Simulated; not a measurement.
# OH on a two-dimensional sheet of AlN of the honeycomb type: a line through a two-coordinate scan, part 3 of 3

Aim: follow the energy of OH on a two-dimensional sheet of AlN of the honeycomb type (8 atoms of substrate and one adsorbate in a 2 × 2 cell) along one coordinate, tilt of the O9-H10 axis from the surface normal, with the other held at height of O9 above the plane of Al1 = 1.78 Å.

DFT PBE+D3(BJ), scalar-relativistic, plane waves, PAW. The steps go on from the part before.

### Step 8. Point (90°, 1.78 Å)

Input file input.yaml:

```yaml
crystal:
  lattice:
    - [6.242170092, 0.0, 0.0]
    - [-3.121085046, 5.4058778744, 0.0]
    - [0.0, 0.0, 18.0]
  atoms:
    - { symbol: Al, position: [0.1666666667, 0.3333333333, 0.2222222222] }
    - { symbol: Al, position: [0.1666666667, 0.8333333333, 0.2222222222] }
    - { symbol: Al, position: [0.6666666667, 0.3333333333, 0.2222222222] }
    - { symbol: Al, position: [0.6666666667, 0.8333333333, 0.2222222222] }
    - { symbol: "N", position: [0.3333333333, 0.1666666667, 0.2222222222] }
    - { symbol: "N", position: [0.3333333333, 0.6666666667, 0.2222222222] }
    - { symbol: "N", position: [0.8333333333, 0.1666666667, 0.2222222222] }
    - { symbol: "N", position: [0.8333333333, 0.6666666667, 0.2222222222] }
    - { symbol: O, position: [0.75, 0.75, 0.3211111111], spin: 1.0 }
    - { symbol: H, position: [0.9102006971, 0.75, 0.3211111111] }
basis:
  ecutwfc: 420
kpoints:
  mp_grid: { grid: [6, 6, 1] }
hamiltonian:
  xc: pbe
  pseudopotentials: { kind: paw, paw: { folder: soft_1 } }
  dispersion: d3bj
scf:
  occupations: { method: gaussian, width: 0.05 }
output:
  forces: true
  eigenvalues: true
  populations: true
magnetization:
  spin_polarized: true
efield:
  axis: 3
  dipole_correction: true
  ramp_width: 0.04
```

Launch:

```bash
dft run input.yaml --threads 1 --pin off --max-ram 3072MiB --backend cpu --events-out ev --progress --plain --runs-dir out
```

Output:

```text
Warning: RAYON_NUM_THREADS=1 ignored (pool sized by the plan → 1); use --threads N
Engine: dft, aarch64-unknown-linux-gnu
Pseudopotentials: kind: paw
Pseudopotential: Al, paw, valence charge 3, recommended cutoff 420 eV (normal), <dir>
Pseudopotential: N, paw, valence charge 5, recommended cutoff 420 eV (normal), <dir>
Pseudopotential: O, paw, valence charge 6, recommended cutoff 420 eV (normal), <dir>
Pseudopotential: H, paw, valence charge 1, recommended cutoff 420 eV (normal), <dir>
Functional definition: PBE
  parameter kappa = 0.804
  parameter beta = 0.06672455060314922
  exchange = pbe_x(kappa = kappa, mu = beta*pi^2/3)
  correlation = pbe_c(beta = beta)
Crystal: 10 atoms, lattice volume = 607.399 Å³
Basis set: ecut = 420 eV, 11905 PW (Γ), exchange–correlation on 90×90×250 points (8 copies of the dense FFT grid, shifted against one another)
Bands: 30, of which v1, the nominal top of the filled ones, is band 20 counted from 1 (19 counted from 0)
Symmetry: 1 space group operations
k-points: 20 of 36 (time reversal used)
Non-local potential: Al, projectors of the file, l = 0: 2, l = 1: 2, l = 2: 1
Non-local potential: N, projectors of the file, l = 0: 2, l = 1: 2, l = 2: 1
Non-local potential: O, projectors of the file, l = 0: 2, l = 1: 2, l = 2: 1
Non-local potential: H, projectors of the file, l = 0: 2, l = 1: 1
PAW form: soft (Blöchl's): semilocal exchange-correlation on the pseudo side does not see the compensation charge
PAW one-centre angular grid: Al, 110 points (default); XC on 64 Gauss nodes
PAW one-centre angular grid: N, 110 points (default); XC on 64 Gauss nodes
PAW one-centre angular grid: O, 110 points (default); XC on 64 Gauss nodes
PAW one-centre angular grid: H, 110 points (default); XC on 64 Gauss nodes
Initial density: superposition of atomic densities (neutral atoms: chi_scale 0, normalization atom)
Starting moments: Σ|m| = 1 μB on 1 of 10 sites
Initial wavefunctions: pseudopotential atomic-orbital guess
Functional: x = pbe(κ = 0.804, μ = 0.2195149727645171), c = pbe(β = 0.06672455060314922)
SCF iter   1: F=—  HF=-4289.637718 eV  |F-HF|=—  |Δ(HF+E_count)|=         —  Δρ=4.05e-2 (↑4.05e-2 ↓4.02e-2)  dr2=5.05e1  dr2_m=4.28e-1  M=1.000 μB ∫|m|=1.076 μB  β_m=0.30  ethr=3.10e-3  p=0.000 e·Å  D=8.07e-8 V/Å  ΔV_dip=-0.00 eV  dr2_dipole=1.61e-2  V_vac-E_F(+/−)=9.79/9.79 eV  ⟨swp⟩=9.2  Hψ=7112  notcnv=0  defer=27
efield: sawtooth ramp at fractional position 0.7517 (placed from the atoms, in the widest stretch of the axis that holds none; the zero of the levels goes with the place), width 0.0400; the density the first Hamiltonian is built on has a dipole p = 0.000 e·Å; the dipole correction subtracts the counter field D = 8.07e-8 V/Å, which shifts the + side's vacuum level by -0.00 eV against the − side's; the planar-averaged density in the ramp window peaks in size at 1.3e-6 e/Å³
preconditioner: auto → Resta (q_TF=auto, 1.726 Å⁻¹)  ε∞=1.5  [insulator: Δε(μ)=0.804 eV  Ē_g=13.392 eV  σ=0.050 eV  W_gap=1.00  n_scr=50 (ndim 8)  ℏωp=9.2 eV  f_vac=0.678  D(μ)=0.00/eV (n_scr^D=0)  ε∞_Penn≈1.5  vacuum switching on, ρ_ref=1.3e-2 e/Å³]
spin=Collinear: Resta preconditioning applied to the charge; magnetization (m = ρ↑ − ρ↓) channel mixes plain (no charge-response kernel on spin).
SCF iter   2: F=—  HF=-4275.873927 eV  |F-HF|=—  |Δ(HF+E_count)|=    1.38e1  Δρ=1.54e-2 (↑1.28e-2 ↓1.54e-2)  dr2=4.84e0  dr2_m=2.45e-1  M=1.000 μB ∫|m|=1.076 μB  β_m=0.30  ethr=3.10e-3  p=-0.082 e·Å  D=-2.43e-2 V/Å  ΔV_dip=0.44 eV  dr2_dipole=1.38e-2  V_vac-E_F(+/−)=7.00/6.57 eV  ⟨swp⟩=3.8  Hψ=3518  notcnv=0  defer=134  κ⁻¹=1.0e0(r=1)
SCF iter   3: F=—  HF=-4274.788844 eV  |F-HF|=—  |Δ(HF+E_count)|=    1.09e0  Δρ=9.70e-3 (↑9.09e-3 ↓9.70e-3)  dr2=9.59e-1  dr2_m=1.08e-1  M=1.000 μB ∫|m|=1.074 μB  β_m=0.30  ethr=3.10e-3  p=-0.174 e·Å  D=-5.19e-2 V/Å  ΔV_dip=0.93 eV  dr2_dipole=8.73e-4  V_vac-E_F(+/−)=5.84/4.90 eV  ⟨swp⟩=3.1  Hψ=2835  notcnv=0  defer=132  κ⁻¹=2.2e-2(r=2)
SCF iter   4: F=—  HF=-4274.634224 eV  |F-HF|=—  |Δ(HF+E_count)|=   1.55e-1  Δρ=6.22e-3 (↑4.80e-3 ↓6.22e-3)  dr2=2.85e-1  dr2_m=7.35e-2  M=1.000 μB ∫|m|=1.072 μB  β_m=0.30  ethr=2.46e-3  p=-0.153 e·Å  D=-4.57e-2 V/Å  ΔV_dip=0.82 eV  dr2_dipole=1.73e-3  V_vac-E_F(+/−)=5.45/4.62 eV  ⟨swp⟩=2.2  Hψ=1363  notcnv=0  defer=132  κ⁻¹=1.0e-2(r=3)
SCF iter   5: F=—  HF=-4274.606434 eV  |F-HF|=—  |Δ(HF+E_count)|=   2.78e-2  Δρ=2.77e-3 (↑2.77e-3 ↓2.66e-3)  dr2=1.06e-2  dr2_m=3.84e-2  M=1.000 μB ∫|m|=1.074 μB  β_m=1.00  ethr=7.30e-4  p=-0.182 e·Å  D=-5.43e-2 V/Å  ΔV_dip=0.98 eV  dr2_dipole=1.64e-4  V_vac-E_F(+/−)=5.15/4.17 eV  ⟨swp⟩=4.2  Hψ=2441  notcnv=0  defer=134  κ⁻¹=4.8e-4(r=4)
SCF iter   6: F=—  HF=-4274.631383 eV  |F-HF|=—  |Δ(HF+E_count)|=   2.49e-2  Δρ=6.67e-4 (↑5.83e-4 ↓6.67e-4)  dr2=3.10e-3  dr2_m=1.37e-3  M=1.000 μB ∫|m|=1.080 μB  β_m=0.30  ethr=2.72e-5  p=-0.194 e·Å  D=-5.77e-2 V/Å  ΔV_dip=1.04 eV  dr2_dipole=6.73e-5  V_vac-E_F(+/−)=5.12/4.09 eV  ⟨swp⟩=2.6  Hψ=2418  notcnv=0  defer=127  κ⁻¹=3.3e-5(r=5)
SCF iter   7: F=—  HF=-4274.633742 eV  |F-HF|=—  |Δ(HF+E_count)|=   2.36e-3  Δρ=4.83e-4 (↑4.83e-4 ↓3.03e-4)  dr2=8.55e-4  dr2_m=6.61e-4  M=1.000 μB ∫|m|=1.079 μB  β_m=1.20  ethr=7.95e-6  p=-0.200 e·Å  D=-5.95e-2 V/Å  ΔV_dip=1.07 eV  dr2_dipole=4.45e-6  V_vac-E_F(+/−)=5.16/4.09 eV  ⟨swp⟩=2.0  Hψ=1671  notcnv=0  defer=127
Mixer restart at iter 7: flushing history
spin-set hold released at iteration 7 (site moments contracting): the magnetisation degrees of freedom join the quasi-Newton model from the next iteration; the mixer history was flushed
SCF iter   8: F=—  HF=-4274.634769 eV  |F-HF|=—  |Δ(HF+E_count)|=   1.03e-3  Δρ=1.98e-4 (↑1.37e-4 ↓1.98e-4)  dr2=3.95e-4  dr2_m=4.92e-5  M=1.000 μB ∫|m|=1.078 μB  β_m=0.41  ethr=2.19e-6  p=-0.198 e·Å  D=-5.91e-2 V/Å  ΔV_dip=1.06 eV  dr2_dipole=7.02e-6  V_vac-E_F(+/−)=5.15/4.09 eV  ⟨swp⟩=2.0  Hψ=1844  notcnv=0  defer=127
density mixer auto → msr1: gapped (density of states about μ 0.17 of a free-electron gas's, 50 screened modes)
SCF iter   9: F=—  HF=-4274.636059 eV  |F-HF|=—  |Δ(HF+E_count)|=   1.29e-3  Δρ=1.41e-4 (↑1.13e-4 ↓1.41e-4)  dr2=2.78e-4  dr2_m=1.66e-5  M=1.000 μB ∫|m|=1.077 μB  β_m=0.49  ethr=1.01e-6  p=-0.202 e·Å  D=-6.00e-2 V/Å  ΔV_dip=1.08 eV  dr2_dipole=5.94e-6  V_vac-E_F(+/−)=5.15/4.07 eV  ⟨swp⟩=2.5  Hψ=1867  notcnv=0  defer=127
SCF iter  10: F=—  HF=-4274.636577 eV  |F-HF|=—  |Δ(HF+E_count)|=   5.18e-4  Δρ=1.11e-4 (↑1.11e-4 ↓1.02e-4)  dr2=1.48e-4  dr2_m=3.62e-5  M=1.000 μB ∫|m|=1.076 μB  β_m=0.53  ethr=7.12e-7  p=-0.200 e·Å  D=-5.96e-2 V/Å  ΔV_dip=1.07 eV  dr2_dipole=5.69e-6  V_vac-E_F(+/−)=5.15/4.08 eV  ⟨swp⟩=2.5  Hψ=1903  notcnv=0  defer=127
SCF iter  11: F=—  HF=-4274.636718 eV  |F-HF|=—  |Δ(HF+E_count)|=   1.41e-4  Δρ=4.02e-5 (↑3.77e-5 ↓4.02e-5)  dr2=1.85e-5  dr2_m=4.12e-6  M=1.000 μB ∫|m|=1.075 μB  β_m=0.47  ethr=3.79e-7  p=-0.201 e·Å  D=-5.99e-2 V/Å  ΔV_dip=1.08 eV  dr2_dipole=3.70e-8  V_vac-E_F(+/−)=5.15/4.08 eV  ⟨swp⟩=2.0  Hψ=1841  notcnv=0  defer=127
SCF iter  12: F=—  HF=-4274.636607 eV  |F-HF|=—  |Δ(HF+E_count)|=   1.11e-4  Δρ=1.39e-5 (↑1.39e-5 ↓1.38e-5)  dr2=2.79e-7  dr2_m=9.64e-7  M=1.000 μB ∫|m|=1.075 μB  β_m=0.68  ethr=4.73e-8  p=-0.201 e·Å  D=-6.00e-2 V/Å  ΔV_dip=1.08 eV  dr2_dipole=1.00e-10  V_vac-E_F(+/−)=5.15/4.07 eV  ⟨swp⟩=2.0  Hψ=1921  notcnv=0  defer=127
SCF iter  13: F=—  HF=-4274.636608 eV  |F-HF|=—  |Δ(HF+E_count)|=   9.59e-7  Δρ=8.38e-6 (↑5.43e-6 ↓8.38e-6)  dr2=8.91e-7  dr2_m=8.56e-8  M=1.000 μB ∫|m|=1.075 μB  β_m=0.57  ethr=2.56e-10  p=-0.201 e·Å  D=-6.00e-2 V/Å  ΔV_dip=1.08 eV  dr2_dipole=1.80e-9  V_vac-E_F(+/−)=5.15/4.08 eV  ⟨swp⟩=20.0  Hψ=9188  notcnv=0
iter 14 did not close the SCF: its close was put off for a magnetic moment that had not settled (scf_convergence_deferred on its scf_iter line)
SCF iter  14: F=-4274.636608 eV  HF=-4274.636608 eV  |F-HF|=2.17e-9  |Δ(HF+E_count)|=   1.65e-7  Δρ=1.43e-6 (↑1.26e-6 ↓1.43e-6)  dr2=5.73e-9  dr2_m=8.54e-9  M=1.000 μB ∫|m|=1.075 μB  β_m=0.67  ethr=2.56e-10  p=-0.201 e·Å  D=-6.00e-2 V/Å  ΔV_dip=1.08 eV  dr2_dipole=1.14e-10  V_vac-E_F(+/−)=5.15/4.07 eV  ⟨swp⟩=4.0  Hψ=5102  notcnv=0
SCF iter  15: F=-4274.636608 eV  HF=-4274.636608 eV  |F-HF|=3.98e-9  |Δ(HF+E_count)|=   7.45e-9  Δρ=6.78e-7 (↑6.78e-7 ↓5.02e-7)  dr2=5.40e-9  dr2_m=8.98e-10  M=1.000 μB ∫|m|=1.075 μB  ethr=1.47e-11  p=-0.201 e·Å  D=-6.00e-2 V/Å  ΔV_dip=1.08 eV  dr2_dipole=6.29e-11  V_vac-E_F(+/−)=5.15/4.07 eV  ⟨swp⟩=3.0  Hψ=4280  notcnv=0
SCF 1 converged in 15 iterations: F = -4274.636608 eV  dr2 = 5.40e-9
SCF converged after 15 iterations
Magnetization: 1.0000 μB (20.0000 up, 19.0000 down)
Absolute magnetization: 1.0759 μB (∫|ρ↑−ρ↓|, with the PAW one-centre terms)
Spin contamination: 0.0028 ħ² per cell (⟨S²⟩ above its minimum at these occupations)
Per-site moments (μB) at R_I (Å): [(0.000147500006521902, 0.7433082074342695), (0.0021586096858687083, 0.7433082074342697), (0.0012400486883435262, 0.7433082074342697), (-0.0006647771014742793, 0.74330820743427), (0.005122642541486479, 0.7433082074342695), (0.008751130867237807, 0.7433082074342697), (0.01045473790396173, 0.7433082074342697), (0.29116939403223335, 0.74330820743427), (0.19997002755965235, 0.412500000064008), (-0.0005038997198655204, 0.412500000064008)]
Free energy (F): -4274.636608 eV
Harris-Foulkes:  -4274.636608 eV  (|F-HF|=3.98e-9)
Internal energy: -4274.636608 eV  (E = F + TS)
E sigma→0 (E₀):  -4274.636608 eV
Fermi energy:    -2.678927 eV
Dipole field:    D = -0.059971 V/Å  (p = -0.201304 e·Å, saw-weighted, corrected)
Work function:   Φ+ = 5.1543 eV   Φ− = 4.0749 eV
Levels:          The Fermi level and band energies are counted from a zero that moves with the ramp; work functions are not
--- Per-component energies (eV) ---
  E_band       = -357.210532
  E_kinetic    = 796.487093
  E_local      = -10352.285184  (includes V_loc(G=0)·N_el)
  E_nonlocal   = 234.778805
  E_hartree    = 4813.299705
  E_xc         = -469.863415
  E_vxc        = -521.069177  (∫ρ·V_xc dr)
  E_paw        = -2554.805280  (= ΣΔE_a)
  E_vpaw       = -140.403303  (= ΣTr[D̂ρ^β])
  E_aug_tail   = 0.003258  (compensation charges beyond the density's cutoff)
  E_efield     = 0.006036  (sawtooth field / dipole correction)
  E_vefield    = -1.322277  (∫n·V_field dr)
  E_ewald      = 3258.624535
  E_disp       = -0.882161  (pairwise vdW)
  E_smearing   = -0.000000  (= −TS)
  E_closure    = 0.000000  (closes the sum)
  Σ components = -4274.636608   (vs F -4274.636608, Δ=0.00e0)
--- Forces (eV/Å), atoms counted from 1 ---
  atom   1  Al    -0.22758510     0.05849855     0.13848664
  atom   2  Al     1.26976224     0.50029870    -0.59329155
  atom   3  Al     0.17170043    -1.01715530     0.11895798
  atom   4  Al    -0.51612413     0.53269327     1.99968587
  atom   5  N     -0.05750249    -0.07850699    -0.09634737
  atom   6  N     -0.49432877    -0.09764002    -0.43580182
  atom   7  N     -0.18798587     0.56711895    -0.60688501
  atom   8  N      1.33823971    -0.90711861    -2.97235834
  atom   9  O      0.22343409     0.18787529     1.45139061
  atom  10  H     -1.51960656     0.25394176     0.99621853
  max |Σ_I F_I| component: 5.55e-5 eV/Å
--- Band table (eV; the first three rows and the last of 40) ---
  k-point 0 ↑: bands = ["-22.4491", "-17.7826", "-16.7336", "-16.1450", "-16.0101", "-10.1138", "-9.1649", "-8.6471", "-8.4523", "-7.3102", "-5.8565", "-5.8185", "-5.3883", "-5.2685", "-5.0133", "-4.6689", "-4.6101", "-4.0666", "-3.9111", "-3.3136", "-0.9177", "0.9071", "1.4068", "1.6076", "1.7951", "1.9113", "2.1553", "2.3215", "2.7237", "3.0312"]
  k-point 1 ↑: bands = ["-22.4485", "-17.7315", "-16.7578", "-16.1868", "-16.0502", "-10.0680", "-8.9769", "-8.5111", "-8.3695", "-7.2719", "-6.1036", "-5.8447", "-5.4354", "-5.3979", "-5.0637", "-4.8730", "-4.7093", "-4.1691", "-3.9214", "-3.3283", "-0.6682", "0.9913", "1.5278", "1.7183", "1.8670", "2.0478", "2.1580", "2.5789", "2.8890", "3.1496"]
  k-point 2 ↑: bands = ["-22.4472", "-17.6057", "-16.8329", "-16.3037", "-16.0905", "-9.9772", "-8.5467", "-8.2817", "-7.9856", "-7.1528", "-6.6284", "-6.1577", "-5.8343", "-5.5430", "-5.4080", "-4.8344", "-4.7773", "-4.3852", "-3.9548", "-3.3600", "-0.1050", "1.1014", "1.5075", "1.8942", "2.0125", "2.3181", "2.4415", "3.0401", "3.2738", "3.5259"]
  k-point 19 ↓: bands = ["-21.7316", "-17.1314", "-16.7741", "-16.3656", "-16.0260", "-9.6036", "-8.3715", "-7.7592", "-7.3403", "-6.7396", "-6.6436", "-6.4302", "-6.1296", "-5.5185", "-5.0703", "-4.8177", "-4.7368", "-4.5809", "-3.7542", "-1.9782", "0.5556", "0.9257", "1.5437", "2.0390", "2.1806", "2.6039", "2.9660", "3.0731", "3.0829", "3.7078"]
--- Löwdin populations: 10 sites ---
  site symbol       q [e]    m [muB]
     0     Al      1.8231    -0.0001
     1     Al      1.8504     0.0234
     2     Al      1.8143     0.0130
     3     Al      1.7927    -0.0099
     4      N      6.0779     0.0097
     5      N      6.0747     0.0143
     6      N      6.0771     0.0165
     7      N      5.9135     0.4331
     8      O      6.5637     0.5054
     9      H      0.6278    -0.0128
  spilling = 0.009863 (of n_electrons = 39.000000)
```

Wall time 2 min (1 thread of Arm Neoverse V2, shared host); peak memory 1 GiB.

Read from this run: gap on the mesh 1.22 eV; ionisation potential 5.76 eV (top face), 4.68 eV (bottom face); electron affinity 4.55 eV (top face), 3.47 eV (bottom face); dipole along +c -0.201 e·Å per cell.

### Step 9. The line in numbers

This closing draws on all 3 parts.

```
tilt of the O9-H10 axis from the surface normal (°)  step  energy (eV)  slope (eV per °)  band gap on the k-mesh (eV)  dipole moment (e·Å)
                                                  0     –         0.21            −0.006                         0.93                −0.02
                                                 15     3         0.13            −0.005                         1.02                 0.00
                                                 30     4         0.06            −0.004                         1.10                −0.01
                                                 45     5        0.012            −0.003                         1.18                −0.03
                                                 60     6         0.00             0.001                         1.23                −0.08
                                                 75     7         0.07             0.008                         1.24                −0.14
                                                 90     8         0.26             0.017                         1.22                −0.20
```

Energies count from the lowest point of the line. Rows without a step come from runs not printed here or follow by symmetry. Slopes come from the forces (and the stress, where the cell changes), not from differences of energies.

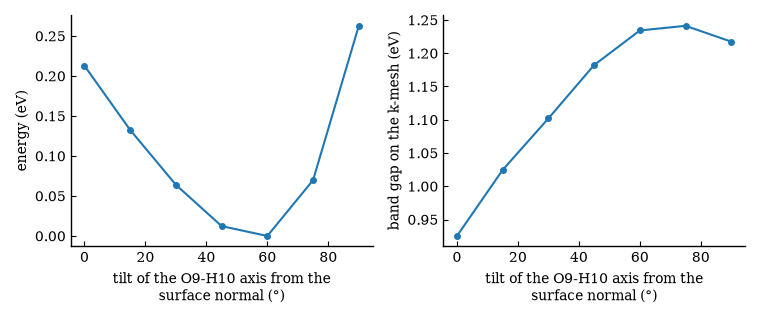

Energy and band gap on the k-mesh along the line.

**Reading.** The lowest point computed on the line is at 60°. A fit to energies and slopes at the lowest point and its two neighbours puts the minimum at 55.9°, with a curvature of about 0.00031 eV per °². The highest point computed, at 90°, lies 0.26 eV above the lowest. This is one cut through a surface in two coordinates; the map's lowest point lies off it.

The gaps are Kohn-Sham values of a semilocal functional, not quasiparticle or optical gaps. Such gaps usually fall short of the measured ones.
